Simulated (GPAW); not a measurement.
# Screening of a field by 2H-TiI2 monolayer

How does 2H-TiI2 monolayer screen a perpendicular field?

Program: GPAW 26.7.0. Level of theory: GPAW, PAW setups; layer in a repeated cell with vacuum, relaxation of atoms and in-plane cell, in the first sound run; inputs show where later runs differ. Results are calculated unless marked as measured.

## 1. Set-up

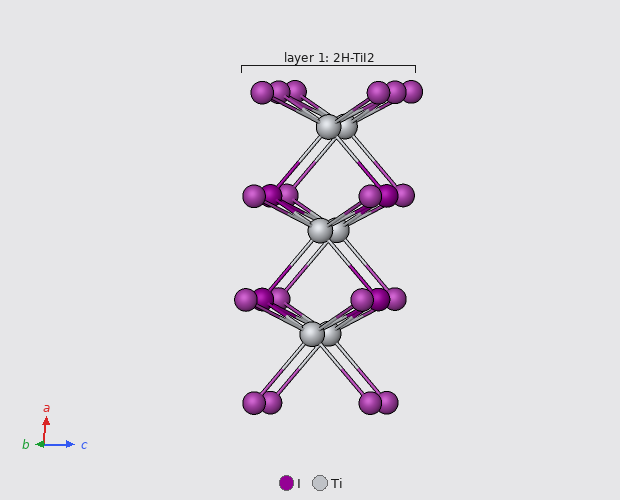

The cell as given, from the side, with the c axis across the page (iodine purple, titanium light grey). 2×1×1 cells are drawn. Some periodic images of atoms are drawn too.

The cell holds 3 atoms: 2 I and 1 Ti. Its edges and angles: a = 3.865 Å, b = 3.865 Å, c = 17.798 Å, α = 90.0°, β = 90.0°, γ = 120.0°. Vacuum lies along c.

## 2. Relaxing the atoms

The atoms are relaxed first, since the surface dipole, and with it the work function, follows the positions of the outer layers.

The input, run.py:

```python
import json
import numpy as np
from ase import Atoms
from ase.filters import FrechetCellFilter
from ase.optimize import BFGS
from gpaw import GPAW, PW

slab = Atoms(
    ['I', 'Ti', 'I'],
    positions=[
        [-0.00000, 2.23144, 7.00000],
        [0.00000, 0.00000, 8.89884],
        [-0.00000, 2.23144, 10.79768]],
    cell=[[3.86496, 0.0, 0.0], [-1.93248, 3.34715, 0.0], [0.0, 0.0, 17.7977]],
    pbc=[True, True, True])

slab.calc = GPAW(mode=PW(600), xc='PBE', kpts={'size': (9, 9, 1), 'gamma': True},
                 occupations={'name': 'fermi-dirac', 'width': 0.05}, nbands='160%',
                 convergence={'density': 1e-05}, maxiter=200,
                 symmetry={'tolerance': 1e-3}, txt='slab.txt')
result = {}
# The in-plane cell is free; stress needs a cell that repeats along all three vectors
path = []
opt = BFGS(FrechetCellFilter(slab, mask=[1, 1, 0, 0, 0, 1]), maxstep=0.2)
opt.attach(lambda: path.append((slab.get_potential_energy(), slab.positions.tolist(), slab.get_forces().tolist())))
result['relaxed'] = bool(opt.run(fmax=0.02, steps=45))
result['path'] = path
result['cell'] = slab.cell.tolist()
print('in-plane lattice', slab.cell.cellpar().round(4)[[0, 1, 5]])
energy = slab.get_potential_energy()
fermi = slab.calc.get_fermi_level()
v = slab.calc.get_electrostatic_potential().mean((0, 1)) - fermi
n = slab.calc.get_pseudo_density().mean((0, 1))
L = slab.cell[2, 2]
z = np.arange(len(v)) * L / len(v)
low, high = slab.positions[:, 2].min(), slab.positions[:, 2].max()
below, above = np.interp([low - 4.8, high + 4.8], z, v)
slopes = [np.interp(x, z, np.gradient(v, z)) for x in (low - 4.8, high + 4.8)]
eps = np.array([[slab.calc.get_eigenvalues(k, s) for k in range(len(slab.calc.get_ibz_k_points()))]
                for s in range(slab.calc.get_number_of_spins())]) - fermi
top, bottom = eps[eps < 0].max(), eps[eps > 0].min()
dipole = slab.get_dipole_moment()[2]
print(f'energy {energy:.4f} eV, Fermi level {fermi:.4f} eV, dipole {dipole:.5f} e A')
print(f'potential 4.8 A off the faces, from the Fermi level: lower {below:.4f} eV, upper {above:.4f} eV')
print(f'slope of the potential there: lower {slopes[0]:.5f}, upper {slopes[1]:.5f} eV/A')
print(f'nearest levels on the mesh: {top:.4f} and {bottom:.4f} eV')
print('magnetic moment', round(slab.get_magnetic_moment(), 3))
result.update(energy=energy, fermi=fermi, dipole=dipole, below=below, above=above, slopes=slopes, edges=[top, bottom],
              z=z.tolist(), v=v.tolist(), n=n.tolist(), positions=slab.positions.tolist(),
              forces=slab.get_forces(apply_constraint=False).tolist(), moments=slab.get_magnetic_moments().tolist())
json.dump(result, open('result.json', 'w'))
```

The run is started by

```console
$ OMP_NUM_THREADS=1 OPENBLAS_NUM_THREADS=1 python run.py
```

The log of the run:

```text
Step          Energy          fmax
BFGS:    0      -11.527383        0.715299
BFGS:    1      -11.552402        0.642318
BFGS:    2      -11.635535        0.163251
BFGS:    3      -11.640654        0.028133
BFGS:    4      -11.640615        0.007875
in-plane lattice [  3.7655   3.7655 120.    ]
energy -11.6405 eV, Fermi level 0.8350 eV, dipole -0.00010 e A
potential 4.8 A off the faces, from the Fermi level: lower 3.3837 eV, upper 3.3847 eV
slope of the potential there: lower -0.00051, upper 0.00008 eV/A
nearest levels on the mesh: -0.2893 and 0.3876 eV
magnetic moment 0.0
```

Elapsed: 1.8 min, on 1 thread of INTEL XEON PLATINUM 8581C at 2.30GHz (Emerald Rapids), shared host; peak memory 0.38 GiB.

This step gave:

```
dipole along the normal                    : -9.85e-5 e·Å
levels nearest the Fermi level on the mesh : -0.2893, 0.3876 eV from the Fermi level
```

The electrostatic potential energy of an electron (without an applied field's), less the Fermi level, planar mean by z:

```
z (Å)  electrostatic potential energy of an electron (without an applied field's), less the Fermi level, planar mean (eV)
    0                                                                                                                3.38
    1                                                                                                                3.38
    2                                                                                                                3.38
    3                                                                                                                3.38
    4                                                                                                                3.38
    5                                                                                                                3.25
    6                                                                                                               0.795
    7                                                                                                               -19.5
    8                                                                                                               -4.02
    9                                                                                                               -11.6
   10                                                                                                               -5.72
   11                                                                                                               -15.2
   12                                                                                                                1.95
   13                                                                                                                3.31
   14                                                                                                                3.38
   15                                                                                                                3.38
   16                                                                                                                3.38
   17                                                                                                                3.38
```

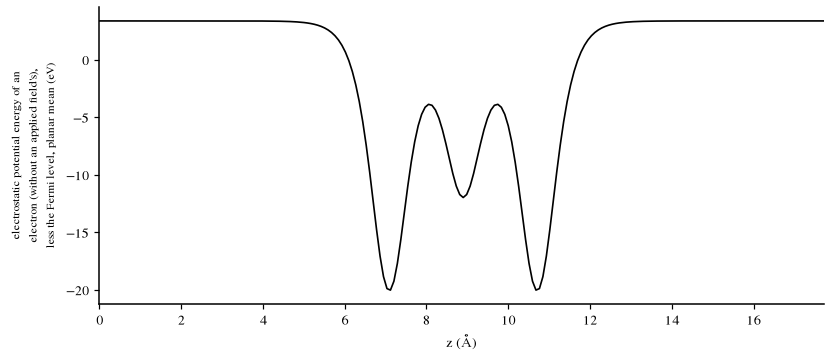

Electrostatic potential energy of an electron (without an applied field's), less the Fermi level, planar mean, plotted against z.

The pseudo valence density, planar mean oscillates, so the rows of the table below give means over windows of 1.1 Å about each position, cut where the curve ends. Its maxima inside the range that stand out by 2 % of the span (Å: e/Å³): 6.6: 0.311, 7.6: 0.355, 8.8: 0.995, 10.2: 0.355, 11.2: 0.311. Its minima: 7.1: 0.156, 8.1: 0.279, 9.7: 0.279, 10.7: 0.156.

Table of pseudo valence density, planar mean by z; means over each step:

```
z (Å)  pseudo valence density, planar mean (e/Å³)
 2.75                                      1.6e-5
 3.85                                      3.4e-4
 4.95                                     0.00890
 6.05                                       0.150
 7.15                                       0.256
 8.25                                       0.459
 9.35                                       0.577
10.45                                       0.263
11.55                                       0.194
12.65                                      0.0158
13.75                                      6.1e-4
14.85                                      2.7e-5
```

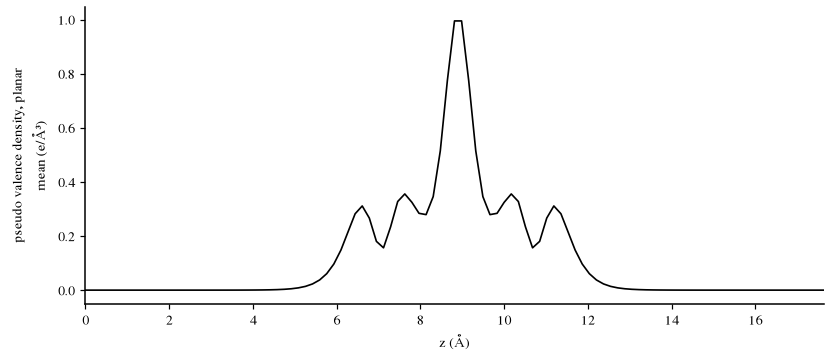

Pseudo valence density, planar mean against z.

The relaxation lowered the energy of the cell by 0.113 eV (energies extrapolated to zero smearing; the optimiser's log prints free energies). The largest force left on a free atom is 0.0061 eV/Å.

## 3. Plane waves, PBE

The work function is the vacuum plateau of the electrostatic potential less the Fermi level; a dipole layer lets the two faces have plateaus of their own.

This step: GPAW, PAW setups; slab in vacuum (GPAW 26.7.0).

The cell differs from the one that the last finished run ended in (c 17.798 → 17.629 Å).

run.py: that of step 2 with these lines changed.

```diff
@@ -3,4 +3,2 @@
 from ase import Atoms
-from ase.filters import FrechetCellFilter
-from ase.optimize import BFGS
 from gpaw import GPAW, PW
@@ -10,21 +8,14 @@
     positions=[
-        [-0.00000, 2.23144, 7.00000],
-        [0.00000, 0.00000, 8.89884],
-        [-0.00000, 2.23144, 10.79768]],
-    cell=[[3.86496, 0.0, 0.0], [-1.93248, 3.34715, 0.0], [0.0, 0.0, 17.7977]],
-    pbc=[True, True, True])
+        [0.00000, 2.17401, 7.00000],
+        [0.00000, -0.00000, 8.81434],
+        [0.00000, 2.17401, 10.62868]],
+    cell=[[3.76548, 0.0, 0.0], [-1.88274, 3.261, 0.0], [0.0, 0.0, 17.6287]],
+    pbc=[True, True, False])
 
-slab.calc = GPAW(mode=PW(600), xc='PBE', kpts={'size': (9, 9, 1), 'gamma': True},
+slab.calc = GPAW(mode=PW(400), xc='PBE', kpts={'size': (9, 9, 1), 'gamma': True},
                  occupations={'name': 'fermi-dirac', 'width': 0.05}, nbands='160%',
                  convergence={'density': 1e-05}, maxiter=200,
+                 poissonsolver={'dipolelayer': 'xy'},
                  symmetry={'tolerance': 1e-3}, txt='slab.txt')
 result = {}
-# The in-plane cell is free; stress needs a cell that repeats along all three vectors
-path = []
-opt = BFGS(FrechetCellFilter(slab, mask=[1, 1, 0, 0, 0, 1]), maxstep=0.2)
-opt.attach(lambda: path.append((slab.get_potential_energy(), slab.positions.tolist(), slab.get_forces().tolist())))
-result['relaxed'] = bool(opt.run(fmax=0.02, steps=45))
-result['path'] = path
-result['cell'] = slab.cell.tolist()
-print('in-plane lattice', slab.cell.cellpar().round(4)[[0, 1, 5]])
 energy = slab.get_potential_energy()
```

The log of the run:

```text
energy -11.5800 eV, Fermi level 0.8773 eV, dipole -0.00010 e A
potential 4.8 A off the faces, from the Fermi level: lower 3.3811 eV, upper 3.3849 eV
slope of the potential there: lower -0.00031, upper 0.00031 eV/A
nearest levels on the mesh: -0.2902 and 0.3874 eV
magnetic moment 0.0
```

The job ended after 13 s (1 thread; peak memory 0.19 GiB).

This step gave:

* dipole along the normal: -1.03e-4 e·Å
* levels nearest the Fermi level on the mesh: -0.2902, 0.3874 eV from the Fermi level
* upper work function: 3.385 eV
* lower work function: 3.381 eV
* upper ionisation energy: 3.675 eV

Table of electrostatic potential energy of an electron (without an applied field's), less the Fermi level, planar mean by z:

```
z (Å)  electrostatic potential energy of an electron (without an applied field's), less the Fermi level, planar mean (eV)
    0                                                                                                                3.38
    1                                                                                                                3.38
    2                                                                                                                3.38
    3                                                                                                                3.38
    4                                                                                                                3.37
    5                                                                                                                3.20
    6                                                                                                              0.0735
    7                                                                                                               -19.9
    8                                                                                                               -3.91
    9                                                                                                               -10.7
   10                                                                                                               -7.16
   11                                                                                                               -12.8
   12                                                                                                                2.26
   13                                                                                                                3.32
   14                                                                                                                3.38
   15                                                                                                                3.38
   16                                                                                                                3.38
   17                                                                                                                3.39
```

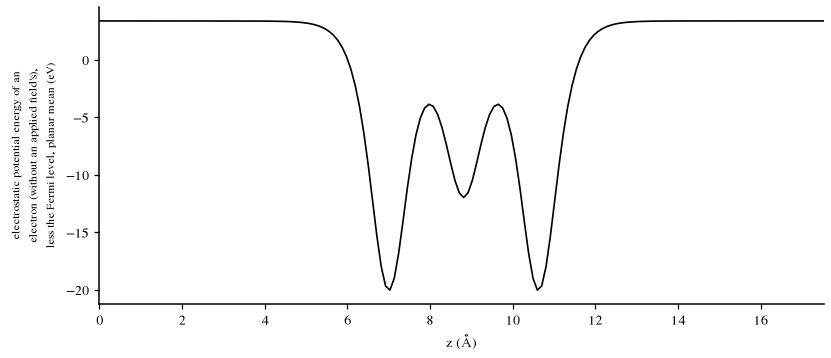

Electrostatic potential energy of an electron (without an applied field's), less the Fermi level, planar mean, plotted against z.

The pseudo valence density, planar mean oscillates, so the rows of the table below give means over windows of 1.15 Å about each position, cut where the curve ends. Its maxima inside the range that stand out by 2 % of the span (Å: e/Å³): 6.5: 0.311, 7.6: 0.355, 8.8: 1.03, 10.1: 0.355, 11.1: 0.311. Its minima: 6.9: 0.160, 8.0: 0.275, 9.7: 0.275, 10.7: 0.160.

Pseudo valence density, planar mean against z; means over each step:

```
z (Å)  pseudo valence density, planar mean (e/Å³)
 2.88                                      3.0e-5
 4.02                                      7.6e-4
 5.17                                      0.0232
 6.33                                       0.211
 7.47                                       0.278
 8.62                                       0.683
 9.77                                       0.342
10.92                                       0.237
12.07                                      0.0639
13.22                                     0.00238
14.37                                      8.5e-5
```

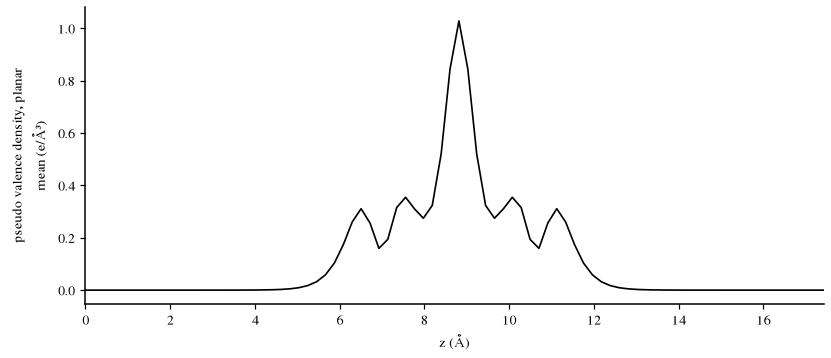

Pseudo valence density, planar mean, plotted against z.

The layer is gapped, so the Fermi level lies somewhere inside the gap, set by smearing and numerics, and these work functions are no property of the material; the band edges below the vacuum level are. The potential is flat to 3.1e-4 eV/Å where it is read, so the vacuum is wide enough.

## 4. In a field

A uniform field along the normal polarises the slab; the atoms stay fixed, so this is the electronic response alone.

run.py: that of step 3 with these lines changed.

```diff
@@ -4,2 +4,3 @@
 from gpaw import GPAW, PW
+from gpaw.external import ConstantElectricField
 
@@ -18,2 +19,3 @@
                  poissonsolver={'dipolelayer': 'xy'},
+                 external=ConstantElectricField(-0.2, [0, 0, 1]),
                  symmetry={'tolerance': 1e-3}, txt='slab.txt')
```

The log of the run:

```text
energy -11.5880 eV, Fermi level 0.8746 eV, dipole -0.08013 e A
potential 4.8 A off the faces, from the Fermi level: lower 2.7966 eV, upper 3.9777 eV
slope of the potential there: lower -0.00021, upper 0.00049 eV/A
nearest levels on the mesh: -0.2897 and 0.3879 eV
magnetic moment 0.0
```

Run time: 40 s. Hardware: 1 thread; peak memory 0.27 GiB.

Numbers from this step:

```
dipole along the normal                                         : -0.08013 e·Å
levels nearest the Fermi level on the mesh                      : -0.2897, 0.3879 eV from the Fermi level
potential below the slab, the applied field's own ramp left out : 2.797 eV from the Fermi level
potential above the slab, the applied field's own ramp left out : 3.978 eV from the Fermi level
```

The electrostatic potential energy of an electron (without an applied field's), less the Fermi level, planar mean by z:

```
z (Å)  electrostatic potential energy of an electron (without an applied field's), less the Fermi level, planar mean (eV)
    0                                                                                                                3.39
    1                                                                                                                2.80
    2                                                                                                                2.80
    3                                                                                                                2.80
    4                                                                                                                2.79
    5                                                                                                                2.63
    6                                                                                                              -0.425
    7                                                                                                               -20.3
    8                                                                                                               -4.05
    9                                                                                                               -10.7
   10                                                                                                               -6.95
   11                                                                                                               -12.4
   12                                                                                                                2.80
   13                                                                                                                3.91
   14                                                                                                                3.97
   15                                                                                                                3.98
   16                                                                                                                3.98
   17                                                                                                                3.98
```

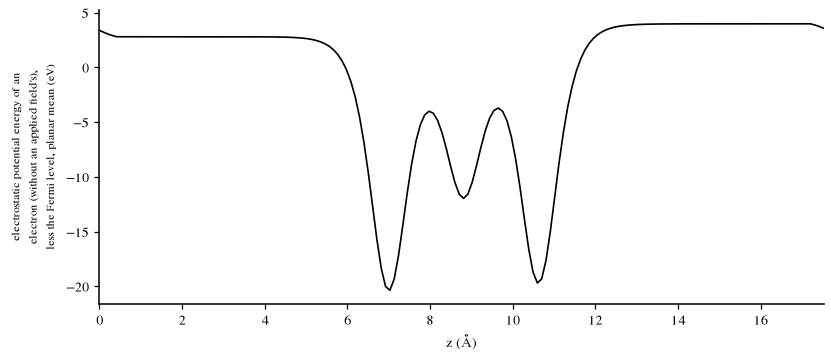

Electrostatic potential energy of an electron (without an applied field's), less the Fermi level, planar mean, plotted against z.

The dipole is now -0.0801 e Å, against -1.0e-4 in the run without a field.

(Part 1 of 2 ends here.)

[Logs are printed without paths, hosts, clocks, repeated set-up lines and the standing remarks that a program may print on its own settings, such as how far it seeks lower states.]

[Hosts, paths, dates, database ids (printed as entryN), source tags and the programs' standing remarks are cut or masked in the printed files.]
